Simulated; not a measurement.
# AlPH (doublet): trial inputs and their diagnosis at scale of all distances = 1.098

3 inputs are run for AlPH (doublet) as typed; the log has to tell whether the result can be used and what must change.

Method: the settings change from run to run; program: unnamed code, Gaussian basis.

## Step 1: The system

The geometry derives from a PBE0/def2-TZVP stationary point (not a proven minimum). All distances are scaled together.

3 atoms, charge 0, spin multiplicity 2.

Atoms are counted from 1 here; the program's logs count them from 0.

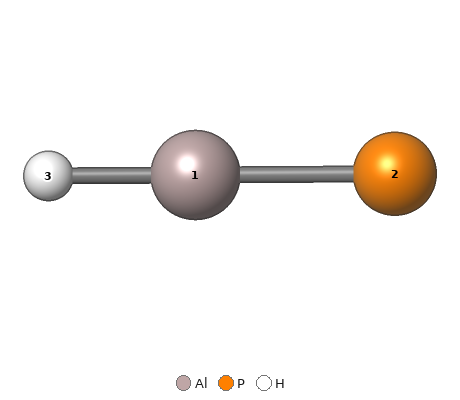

The geometry (aluminium light grey, phosphorus orange, hydrogen white); atoms are numbered from 1 in the order of the file.

## Step 2: Try 1

in.yaml

```yaml
crystal:
  periodic: [false, false, false]
  atoms:
    - {symbol: Al, position_ang: [0.000000, 0.000000, 0.205985]}
    - {symbol: P, position_ang: [0.000000, 0.000000, -2.148347]}
    - {symbol: H, position_ang: [0.000000, 0.000000, 1.942362]}
basis:
  gaussian: {orbitals: STO-3G, point_charges: [{charge: 1.00, position_ang: [4.232, 0.617, 0.293]}]}
magnetization: {spin_polarized: false, initial_magnetization: 1}
hamiltonian: {xc: pbe}
correlation: {method: fic_mrcisd_q, electrons: outside_noble_gas, active_space: {window: {electrons: 3, orbitals: 3}}}
```

Launch:

```console
> dft run in.yaml --threads 1 --pin off --events-out ev --progress --plain --max-ram 2393MiB
```

Standard output:

```text
Error: invalid value for `correlation.active_space`: it starts from restricted Hartree–Fock orbitals; set hamiltonian.xc: hf without magnetization.spin_polarized
```

It took 0.03 s on 1 thread of Arm Neoverse V1, shared host.

What is wrong: The run was refused. An active space is asked on a functional's orbitals. Fix: start from Hartree-Fock. The input holds other settings too (beside a point charge, on pbe orbitals).

## Step 3: Try 2

in.yaml

```yaml
crystal:
  periodic: [false, false, false]
  atoms:
    - {symbol: Al, position_ang: [0.000000, 0.000000, 0.205985]}
    - {symbol: P, position_ang: [0.000000, 0.000000, -2.148347]}
    - {symbol: H, position_ang: [0.000000, 0.000000, 1.942362]}
basis:
  gaussian: {orbitals: 6-31G}
magnetization: {spin_polarized: false, initial_magnetization: 1}
correlation: {method: fic_mrcisd_q, electrons: valence, active_space: {window: {electrons: 3, orbitals: 3}, states: [{multiplicity: 2, weights: [1, 1]}], root: 2}}
scf: {lower_state_search: full}
```

The command is unchanged.

Standard output:

```text
Error: the active space averages no state 2, counted from zero
```

Run time: 0.03 s. Hardware: 1 thread of Arm Neoverse V1, shared host.

What is wrong: The run was refused. The root asked for lies beyond the states averaged. Cure: average more states or name a lower root. The input holds other settings too (excited root 2 of an average).

## Step 4: Try 3

in.yaml

```yaml
crystal:
  periodic: [false, false, false]
  atoms:
    - {symbol: Al, position_ang: [0.000000, 0.000000, 0.205985]}
    - {symbol: P, position_ang: [0.000000, 0.000000, -2.148347]}
    - {symbol: H, position_ang: [0.000000, 0.000000, 1.942362]}
basis:
  gaussian: {orbitals: aug-cc-pVDZ}
magnetization: {spin_polarized: false, initial_magnetization: 1}
correlation: {method: fic_mrcisd_q, electrons: outside_noble_gas, active_space: {window: {electrons: 3, orbitals: 3}, states: [{multiplicity: 3, weights: [-1, 1]}]}}
```

Same command.

Standard output:

```text
Error: set 0 asks for 2 states and needs as many positive weights; it has [-1.0, 1.0]
```

It took 0.03 s on 1 thread of Arm Neoverse V1, shared host.

Diagnosis: The run was refused. The states' weights or spin are impossible. To mend it, give positive weights and a multiplicity that fits. The input holds other settings too (mean of several states).

## Step 5: Summary

| try | level | ended | cause | time |
| --- | --- | --- | --- | --- |
| 1 | MRCISD+Q(3,3)/STO-3G | refused | an active space is asked on a functional's orbitals | 0.03 s |
| 2 | MRCISD+Q(3,3)/6-31G | refused | the root asked for lies beyond the states averaged | 0.03 s |
| 3 | MRCISD+Q(3,3)/aug-cc-pVDZ | refused | the states' weights or spin are impossible | 0.03 s |

3 refused.
